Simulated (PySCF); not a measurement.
Run report: C3H9BrOSi, spin–spin coupling calculation

C3H9BrOSi, SMILES CCCO[SiH2]Br, computed with PBE0/STO-3G indirect spin-spin coupling, non-relativistic, gas phase (PySCF 2.14.0).

The geometry comes from this level: GFN2-xTB. It belongs to a series of runs on one base structure; here: PBE0/STO-3G; guess atom. Figures and captions count atoms from 1; the log counts them from 0 in places.

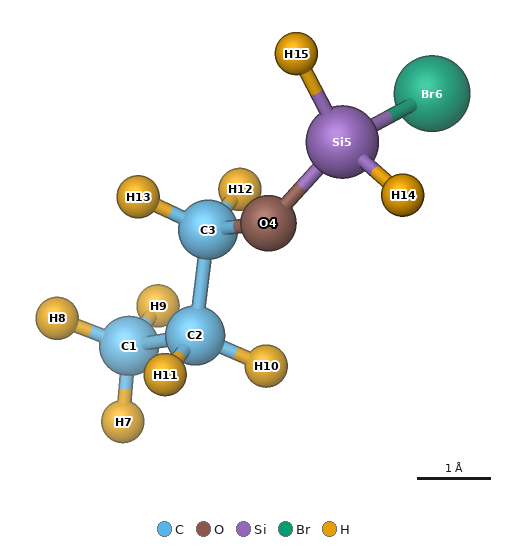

*The structure as given in the input (ball-and-stick view, seen at a tilt; atoms are numbered from 1 in the order of the input).*

Bond lengths as drawn: Br–Si 2.21 Å, C–C 1.52 Å, C–H 1.09 to 1.10 Å, C–O 1.40 Å, H–Si 1.44 to 1.46 Å and O–Si 1.60 Å.

Key numbers:

```json
{"quantity": "outcome", "value": "converged"}
{"quantity": "total energy", "value": "−3024.161745 hartree"}
{"quantity": "HOMO", "value": "−4.58 eV"}
{"quantity": "LUMO", "value": "5.38 eV"}
{"quantity": "dipole moment", "value": "2.02 D"}
{"quantity": "hardware", "value": "1 CPU thread, shared host"}
{"quantity": "wall time", "value": "6.3 s"}
{"quantity": "peak memory", "value": "0.65 GiB"}
```

Notes:

Settings chosen away from the usual ones: PBE0/STO-3G; guess atom. Spin–orbit coupling is left out, which matters for the heavy atoms.

Input file:
```
{"job": {"kind": "j", "xc": "PBE0", "basis": "STO-3G", "scf": {"guess": "atom"}}, "charge": 0, "multiplicity": 1}
C     -2.416330    -0.135113    -0.165180
C     -1.070196    -0.279850    -0.861257
C      0.080450    -0.199415     0.134475
O      1.298633    -0.350596    -0.542285
Si     2.777183     0.200243    -0.262271
Br     2.650998     2.350121     0.251298
H     -3.221150    -0.159458    -0.894902
H     -2.570810    -0.944499     0.545027
H     -2.467455     0.808713     0.372808
H     -0.943538     0.513773    -1.600343
H     -1.016073    -1.237004    -1.383736
H      0.057307     0.767006     0.653555
H     -0.004987    -0.995053     0.884692
H      3.410838     0.064693    -1.552763
H      3.430717    -0.395572     0.893315
```

The first line tells a small driver script what to run in PySCF; the rest is the geometry in Å.

Launched with:
```bash
OMP_NUM_THREADS=1 python <driver script> task.json out
```

Output:
```
final grid: 118184 points
cycle   1  E = -3024.0839577444  dE = -7.698e-01  |g| = 4.458e-01  |ddm| = 5.052e+00
cycle   2  E = -3024.1086050774  dE = -2.465e-02  |g| = 4.075e-01  |ddm| = 1.392e+00
cycle   3  E = -3024.1603261415  dE = -5.172e-02  |g| = 6.201e-02  |ddm| = 6.594e-01
cycle   4  E = -3024.1617167024  dE = -1.391e-03  |g| = 8.466e-03  |ddm| = 1.264e-01
cycle   5  E = -3024.1617447517  dE = -2.805e-05  |g| = 1.175e-03  |ddm| = 1.709e-02
cycle   6  E = -3024.1617451695  dE = -4.178e-07  |g| = 2.782e-04  |ddm| = 1.940e-03
cycle   7  E = -3024.1617451944  dE = -2.486e-08  |g| = 2.874e-05  |ddm| = 4.312e-04
cycle   8  E = -3024.1617451947  dE = -3.388e-10  |g| = 7.585e-06  |ddm| = 6.351e-05
converged SCF energy = -3024.1617451947

Indirect spin-spin couplings (Hz)
  i      j    bonds     total        FC       PSO       DSO        SD
  0 C    1 C    1     26.567    27.014    -0.632     0.185         -
  0 C    2 C    2     -0.645    -0.651    -0.026     0.033         -
  0 C    3 O    3     -1.614    -1.648     0.013     0.022         -
  0 C    4 Si   4     -0.225    -0.242    -0.005     0.034    -0.011
  0 C    6 H    1    105.127   104.536    -0.102     0.693         -
  0 C    7 H    1    104.952   104.337    -0.107     0.723         -
  0 C    8 H    1    104.969   104.348    -0.110     0.731         -
  0 C    9 H    2     -4.631    -4.464     0.007    -0.174         -
  0 C   10 H    2     -4.604    -4.425     0.009    -0.189         -
  0 C   11 H    3      0.723     0.637    -0.013     0.099         -
  0 C   12 H    3      0.577     0.533    -0.008     0.052         -
  1 C    2 C    1     28.240    28.745    -0.762     0.258         -
  1 C    3 O    2     -3.496    -3.472     0.012    -0.036         -
  1 C    4 Si   3     -1.978    -1.995     0.001     0.036    -0.021
  1 C    6 H    2     -4.159    -4.018     0.021    -0.163         -
  1 C    7 H    2     -4.635    -4.491     0.007    -0.152         -
  1 C    8 H    2     -4.647    -4.512     0.007    -0.142         -
  1 C    9 H    1    106.700   105.827    -0.151     1.024         -
  1 C   10 H    1    106.942   106.085    -0.149     1.006         -
  1 C   11 H    2     -3.387    -3.372    -0.036     0.021         -
  1 C   12 H    2     -3.021    -2.947    -0.029    -0.045         -
  1 C   13 H    4     -0.589    -0.464     0.014    -0.138         -
  1 C   14 H    4      0.521     0.736     0.031    -0.246         -
  2 C    3 O    1     11.638    10.759     1.082    -0.203         -
  2 C    4 Si   2      2.400     2.092     0.316     0.027    -0.034
  2 C    6 H    3      6.145     6.367     0.128    -0.350         -
  2 C    7 H    3      1.058     0.905     0.037     0.117         -
  2 C    8 H    3      1.290     1.104     0.036     0.150         -
  2 C    9 H    2     -5.218    -5.233    -0.031     0.046         -
  2 C   10 H    2     -5.232    -5.228    -0.024     0.019         -
  2 C   11 H    1    106.493   105.469    -0.306     1.330         -
  2 C   12 H    1    109.441   108.511    -0.309     1.239         -
  2 C   13 H    3      4.862     5.300    -0.007    -0.431         -
  2 C   14 H    3     -0.969    -0.822    -0.033    -0.114         -
  3 O    4 Si   1    -29.607   -22.866    -6.688     0.103    -0.156
  3 O    6 H    4     -0.830    -0.911    -0.035     0.115         -
  3 O    7 H    4      0.229     0.192    -0.034     0.071         -
  3 O    8 H    4      0.241     0.194    -0.024     0.071         -
  3 O    9 H    3     -0.060     0.088    -0.026    -0.122         -
  3 O   10 H    3      0.046     0.240    -0.078    -0.117         -
  3 O   11 H    2     -0.856    -0.569    -0.194    -0.093         -
  3 O   12 H    2     -2.107    -1.774    -0.279    -0.055         -
  3 O   13 H    2    -20.798   -20.815     0.017     0.000         -
  3 O   14 H    2      0.369     0.233     0.014     0.121         -
  4 Si   6 H    5     -0.204    -0.344     0.001     0.151    -0.012
  4 Si   8 H    5      0.155     0.033     0.031     0.096    -0.006
  4 Si   9 H    4      0.376     0.250     0.084     0.061    -0.019
  4 Si  10 H    4      0.494     0.374     0.017     0.143    -0.040
  4 Si  11 H    3     -2.224    -2.436     0.322    -0.087    -0.024
  4 Si  12 H    3     -0.032    -0.414     0.303     0.108    -0.028
  4 Si  13 H    1   -215.030  -214.993     0.848    -0.593    -0.293
  4 Si  14 H    1   -195.800  -195.814     0.907    -0.590    -0.304
  6 H    7 H    2    -14.254   -12.252     0.592    -2.595         -
  6 H    8 H    2    -14.278   -12.294     0.589    -2.573         -
  6 H    9 H    3      2.329     2.634     0.037    -0.342         -
  6 H   10 H    3      1.780     2.199     0.066    -0.485         -
  6 H   11 H    4     -1.382    -0.472     0.323    -1.234         -
  6 H   12 H    4     -1.529    -0.467     0.342    -1.404         -
  6 H   13 H    6     -0.490     0.031     0.111    -0.632         -
  6 H   14 H    6     -0.574     0.074     0.143    -0.791         -
  7 H    8 H    2    -13.885   -11.975     0.565    -2.475         -
  7 H    9 H    3      9.776    11.921     0.588    -2.732         -
  7 H   10 H    3      2.341     2.681     0.045    -0.384         -
  7 H   11 H    4     -0.328    -0.157     0.097    -0.268         -
  7 H   12 H    4      1.037    -0.094    -0.291     1.421         -
  7 H   13 H    6     -0.652    -0.014     0.120    -0.758         -
  7 H   14 H    6     -0.310    -0.008     0.075    -0.376         -
  8 H    9 H    3      1.956     2.290     0.059    -0.394         -
  8 H   10 H    3      9.757    11.919     0.590    -2.752         -
  8 H   11 H    4      1.309    -0.123    -0.326     1.758         -
  8 H   12 H    4     -0.361    -0.155     0.082    -0.287         -
  8 H   13 H    6     -0.650    -0.015     0.103    -0.738         -
  8 H   14 H    6     -0.452    -0.001     0.087    -0.538         -
  9 H   10 H    2    -13.496   -12.181     0.502    -1.817         -
  9 H   11 H    3      2.823     2.606     0.006     0.212         -
  9 H   12 H    3      9.295    11.274     0.585    -2.564         -
  9 H   14 H    5     -1.135    -0.110     0.137    -1.162         -
 10 H   11 H    3      9.422    11.297     0.575    -2.450         -
 10 H   12 H    3      2.510     2.587     0.041    -0.118         -
 10 H   13 H    5     -0.176     0.099     0.007    -0.282         -
 10 H   14 H    5     -0.776    -0.079     0.103    -0.800         -
 11 H   12 H    2     -9.745    -8.912     0.378    -1.211         -
 11 H   13 H    4     -2.289    -0.817     0.125    -1.597         -
 11 H   14 H    4     -0.362    -0.123     0.003    -0.242         -
 12 H   13 H    4     -1.435     0.022     0.155    -1.612         -
 12 H   14 H    4      1.556     1.284    -0.084     0.356         -
 13 H   14 H    2     32.274    34.317     0.134    -2.178         -
```

Hardware: one thread of Arm Neoverse V1. The machine was shared with other jobs.
